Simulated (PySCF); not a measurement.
# C4H5F (SMILES FC1C=CC1): levels of theory compared

Aim: a comparison of 6 runs (HF/STO-3G, TPSSh/3-21G, PBE/6-31G*, B3LYP/6-31G*, PBE0/def2-SVP, BLYP/def2-TZVP) of C4H5F. Input form: a Python script.

Program for the calculation: PySCF 2.14.0.

### 1 The molecule

The species is C4H5F (10 atoms), meant as a singlet with charge 0. As SMILES, `FC1C=CC1`. Geometry: relaxed at PBE0-D4/def2-TZVP.

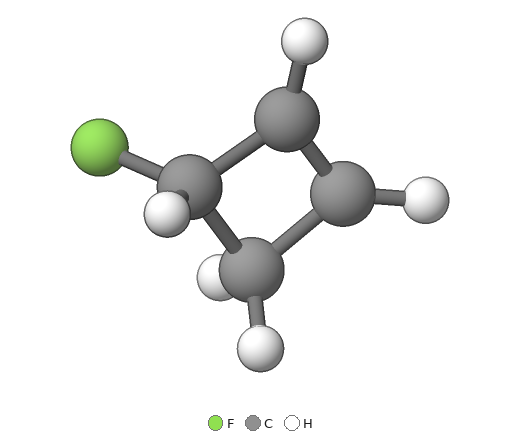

The structure, seen from a chosen angle (fluorine green, carbon grey, hydrogen white).

### 2 Energy and forces at HF/STO-3G (run 1)

run.py reads:

```python
from pyscf import gto, scf

mol = gto.Mole()
mol.atom = '''
F       -1.769600       0.700100      -0.818600
C       -0.413300       0.550200      -0.621900
C        0.144700      -0.833800      -0.783300
C        0.626600      -0.860300       0.460700
C        0.040300       0.472600       0.859200
H        0.087300       1.327500      -1.207400
H        0.187300      -1.509900      -1.627800
H        1.256300      -1.560800       0.996900
H       -0.807800       0.415100       1.544000
H        0.731300       1.248100       1.201100
'''
mol.verbose = 4
mol.charge = 0
mol.basis = 'sto-3g'
mol.max_memory = 1860
mol.build()

mf = scf.RHF(mol)
mf.conv_tol = 1e-10
mf.kernel()
if not mf.converged:
    mf = mf.newton().run(mf.mo_coeff, mf.mo_occ)

e_final = mf.e_tot
print('E = %.10f Eh' % e_final)
grad = mf.nuc_grad_method().kernel()
mf.analyze()
```

The run is started by

```console
$ OMP_NUM_THREADS=1 python run.py
```

Standard output:

```text
PySCF version 2.14.0

[... 64 lines left out ...]
converged SCF energy = -250.491407862538
[... 16 lines left out ...]
Two-electron Energy =                  259.052834150855460
[... 5 lines left out ...]
MO #2   energy= -11.1142669061578  occ= 2
[... 3 lines left out ...]
MO #6   energy= -1.47727998124769  occ= 2
[... 3 lines left out ...]
MO #10  energy= -0.680430984379551 occ= 2
[... 3 lines left out ...]
MO #14  energy= -0.515115570434756 occ= 2
[... 3 lines left out ...]
MO #18  energy= -0.384365470437779 occ= 2
[... 3 lines left out ...]
MO #22  energy= 0.590097879004992  occ= 0
[... 3 lines left out ...]
MO #26  energy= 0.725595414372246  occ= 0
[... 3 lines left out ...]
MO #30  energy= 1.16223591366287   occ= 0
[... 4 lines left out ...]
pop of  0 F 2px           1.31852
pop of  0 F 2py           1.96313
pop of  0 F 2pz           1.95404
pop of  1 C 1s            1.99984
pop of  1 C 2s            1.05833
pop of  1 C 2px           0.82332
pop of  1 C 2py           1.00955
pop of  1 C 2pz           1.00340
pop of  2 C 1s            1.99984
pop of  2 C 2s            1.05035
pop of  2 C 2px           1.01887
pop of  2 C 2py           0.98220
pop of  2 C 2pz           1.01331
pop of  3 C 1s            1.99984
pop of  3 C 2s            1.05158
pop of  3 C 2px           0.98414
pop of  3 C 2py           0.97203
pop of  3 C 2pz           1.01677
pop of  4 C 1s            1.99979
pop of  4 C 2s            1.03611
pop of  4 C 2px           1.03367
pop of  4 C 2py           1.00353
pop of  4 C 2pz           0.99338
pop of  5 H 1s            0.97595
pop of  6 H 1s            0.95904
pop of  7 H 1s            0.96194
pop of  8 H 1s            0.96010
pop of  9 H 1s            0.96705
 ** Mulliken atomic charges  **
charge of    0F =     -0.12609
charge of    1C =      0.10556
charge of    2C =     -0.06455
charge of    3C =     -0.02436
charge of    4C =     -0.06648
charge of    5H =      0.02405
charge of    6H =      0.04096
charge of    7H =      0.03806
charge of    8H =      0.03990
charge of    9H =      0.03295
Dipole moment(X, Y, Z, Debye):  1.23904, -0.19975,  0.32135
```

Wall time 2.8 s (1 thread of Intel Xeon at 2.70GHz, shared host); peak memory 0.12 GiB.

### 3 Energy and gradient at TPSSh/3-21G (run 2)

run.py reads:

```python
from pyscf import gto, dft

molecule = gto.M(
    atom='''
F     -1.769600     0.700100    -0.818600
C     -0.413300     0.550200    -0.621900
C      0.144700    -0.833800    -0.783300
C      0.626600    -0.860300     0.460700
C      0.040300     0.472600     0.859200
H      0.087300     1.327500    -1.207400
H      0.187300    -1.509900    -1.627800
H      1.256300    -1.560800     0.996900
H     -0.807800     0.415100     1.544000
H      0.731300     1.248100     1.201100
''',
    basis='3-21g',
    max_memory=1860,
    verbose=4,
)

calc0 = dft.RKS(molecule)
calc0.xc = 'tpssh'
calc0.conv_tol = 1e-10
calc0.grids.level = 5
calc0.kernel()
if not calc0.converged:
    calc0 = calc0.newton().run(calc0.mo_coeff, calc0.mo_occ)

e_final = calc0.e_tot
print('E(%s) = %.9f' % ('TPSSH', e_final))
grad = calc0.nuc_grad_method().kernel()
dip = calc0.dip_moment()
pop, q = calc0.mulliken_pop()
```

The run is started by

```console
$ OMP_NUM_THREADS=1 python run.py
```

Standard output:

```text
PySCF version 2.14.0

[... 77 lines left out ...]
converged SCF energy = -253.815666884838
[... 13 lines left out ...]
Dipole moment(X, Y, Z, Debye):  1.66920, -0.23300,  0.42829
[... 27 lines left out ...]
pop of  2 C 3pz           0.34657
pop of  3 C 1s            1.98735
pop of  3 C 2s            0.40056
pop of  3 C 3s            0.95703
pop of  3 C 2px           0.49000
pop of  3 C 2py           0.53275
pop of  3 C 2pz           0.60143
pop of  3 C 3px           0.49643
pop of  3 C 3py           0.42372
pop of  3 C 3pz           0.31533
pop of  4 C 1s            1.98848
pop of  4 C 2s            0.36387
pop of  4 C 3s            1.10929
pop of  4 C 2px           0.56322
pop of  4 C 2py           0.54785
pop of  4 C 2pz           0.55264
pop of  4 C 3px           0.54050
pop of  4 C 3py           0.40731
pop of  4 C 3pz           0.37368
pop of  5 H 1s            0.48760
pop of  5 H 2s            0.30243
pop of  6 H 1s            0.47685
pop of  6 H 2s            0.32029
pop of  7 H 1s            0.47848
pop of  7 H 2s            0.31975
pop of  8 H 1s            0.46944
pop of  8 H 2s            0.28401
pop of  9 H 1s            0.47390
pop of  9 H 2s            0.31258
 ** Mulliken atomic charges  **
charge of    0F =     -0.29474
charge of    1C =      0.06813
charge of    2C =     -0.19661
charge of    3C =     -0.20459
charge of    4C =     -0.44685
charge of    5H =      0.20997
charge of    6H =      0.20286
charge of    7H =      0.20177
charge of    8H =      0.24654
charge of    9H =      0.21352
```

Wall time 30 s (1 thread of Intel Xeon at 2.70GHz, shared host); peak memory 0.57 GiB.

### 4 Energy and gradient at PBE/6-31G(d) (spherical functions) (run 3)

input.xyz reads:

```xyz
10
C4H5F
F     -1.769600     0.700100    -0.818600
C     -0.413300     0.550200    -0.621900
C      0.144700    -0.833800    -0.783300
C      0.626600    -0.860300     0.460700
C      0.040300     0.472600     0.859200
H      0.087300     1.327500    -1.207400
H      0.187300    -1.509900    -1.627800
H      1.256300    -1.560800     0.996900
H     -0.807800     0.415100     1.544000
H      0.731300     1.248100     1.201100
```

input.py reads:

```python
# FC1C=CC1
from pyscf import gto, dft

system = gto.M(
    atom='input.xyz',
    basis='6-31g*',
    max_memory=1860,
    verbose=3,
    spin=0,
)

mf = dft.RKS(system)
mf.xc = 'pbe'
mf.grids.level = 5
mf.conv_tol = 1e-10
mf.kernel()
if not mf.converged:
    mf = mf.newton().run(mf.mo_coeff, mf.mo_occ)

etot = mf.e_tot
print('E(%s) = %.9f' % ('PBE', etot))
grad = mf.nuc_grad_method().kernel()
mf.analyze()
```

The run is started by

```console
$ OMP_NUM_THREADS=1 python input.py
```

Standard output:

```text
converged SCF energy = -254.895441778412
[... 12 lines left out ...]
MO #3   energy= -9.90243130385715  occ= 2
[... 6 lines left out ...]
MO #10  energy= -0.476581863582372 occ= 2
[... 6 lines left out ...]
MO #17  energy= -0.260550943054483 occ= 2
[... 6 lines left out ...]
MO #24  energy= 0.128421693532793  occ= 0
[... 6 lines left out ...]
MO #31  energy= 0.456407004550349  occ= 0
[... 6 lines left out ...]
MO #38  energy= 0.608534741773287  occ= 0
[... 6 lines left out ...]
MO #45  energy= 0.85953707506283   occ= 0
[... 6 lines left out ...]
MO #52  energy= 1.22156519289804   occ= 0
[... 6 lines left out ...]
MO #59  energy= 1.7032078649893    occ= 0
[... 6 lines left out ...]
MO #66  energy= 1.9759747079658    occ= 0
[... 6 lines left out ...]
MO #73  energy= 2.37231342469205   occ= 0
[... 6 lines left out ...]
MO #80  energy= 3.01123737543828   occ= 0
[... 11 lines left out ...]
Dipole moment(X, Y, Z, Debye):  1.51160, -0.26442,  0.40268
```

Wall time 48 s (1 thread of Intel Xeon at 2.70GHz, shared host); peak memory 0.81 GiB.

Runs 4 to 5 aren't shown in full; the table further down has their settings and results.

### 5 Energy and gradient at BLYP/def2-TZVP (run 6)

job.py reads:

```python
from pyscf import gto, dft

molecule = gto.M(
    atom='''
F   -1.769600   0.700100  -0.818600
C   -0.413300   0.550200  -0.621900
C    0.144700  -0.833800  -0.783300
C    0.626600  -0.860300   0.460700
C    0.040300   0.472600   0.859200
H    0.087300   1.327500  -1.207400
H    0.187300  -1.509900  -1.627800
H    1.256300  -1.560800   0.996900
H   -0.807800   0.415100   1.544000
H    0.731300   1.248100   1.201100
''',
    charge=0,
    verbose=3,
    max_memory=1860,
    basis='def2-tzvp',
)

myscf = dft.RKS(molecule, xc='blyp')
myscf.grids.level = 5
myscf.conv_tol = 1e-10
myscf.kernel()
if not myscf.converged:
    myscf = myscf.newton().run(myscf.mo_coeff, myscf.mo_occ)

etot = myscf.e_tot
print('E(%s) = %.9f' % ('BLYP', etot))
grad = myscf.nuc_grad_method().kernel()
myscf.analyze()
```

The run is started by

```console
$ OMP_NUM_THREADS=1 python job.py
```

Standard output:

```text
converged SCF energy = -255.228159228619
[... 18 lines left out ...]
MO #9   energy= -0.583570375147409 occ= 2
[... 15 lines left out ...]
MO #25  energy= 0.0863231516930882 occ= 0
[... 15 lines left out ...]
MO #41  energy= 0.369063868280235  occ= 0
[... 15 lines left out ...]
MO #57  energy= 0.818640394155339  occ= 0
[... 15 lines left out ...]
MO #73  energy= 1.19649984511375   occ= 0
[... 15 lines left out ...]
MO #89  energy= 1.82663914801066   occ= 0
[... 15 lines left out ...]
MO #105 energy= 2.4015073906188    occ= 0
[... 15 lines left out ...]
MO #121 energy= 2.87911827225695   occ= 0
[... 15 lines left out ...]
MO #137 energy= 3.34824731859476   occ= 0
[... 15 lines left out ...]
MO #153 energy= 4.04595051746298   occ= 0
[... 15 lines left out ...]
MO #169 energy= 6.76900692884169   occ= 0
[... 15 lines left out ...]
MO #185 energy= 56.726529534425    occ= 0
[... 11 lines left out ...]
Dipole moment(X, Y, Z, Debye):  1.74001, -0.30997,  0.48187
```

Run time: 3.2 min. Hardware: 1 thread of Intel Xeon at 2.70GHz, shared host; peak memory 2.7 GiB.

### 6 The series

```
run                               level  integration grid  Cartesian functions  energy (Eh)  dipole moment (D)  HOMO energy (eV)  LUMO energy (eV)  wall time
  1                           HF/STO-3G                 –                   no  -250.491408               1.30             -8.51              8.15      2.8 s
  2                         TPSSh/3-21G                 5                   no  -253.815667               1.74             -6.95             -0.18       30 s
  3    PBE/6-31G* (spherical functions)                 5                   no  -254.895442               1.59             -6.26             -0.70       48 s
  4  B3LYP/6-31G* (Cartesian functions)                 5                  yes  -255.204023               1.75             -7.21              0.15       45 s
  5                       PBE0/def2-SVP                 5                   no  -254.738874               1.84             -7.73              0.01       50 s
  6                      BLYP/def2-TZVP                 5                   no  -255.228159               1.83             -6.45             -1.09    3.2 min
```

### 7 Results

| quantity | value |
| --- | --- |
| run 6: total energy | -255.22816 Eh |
| run 6: dipole moment | 1.83 D |
| run 6: HOMO energy | -6.45 eV |
| run 6: LUMO energy | -1.09 eV |
| run 6: HOMO–LUMO gap | 5.37 eV |
| run 6: largest force on an atom | 1.134 eV/Å |

In words: The dipole moment (its size) runs from 1.30 D (HF/STO-3G) to 1.84 D (PBE0/def2-SVP). The two ends differ in method and basis. The HOMO–LUMO gap runs from 5.37 eV (BLYP/def2-TZVP) to 16.66 eV (HF/STO-3G). Totals of different functionals can't be ranked against each other. In run 1 the basis is minimal, so the values are rough. All runs together took 6.1 min, the longest 3.2 min.
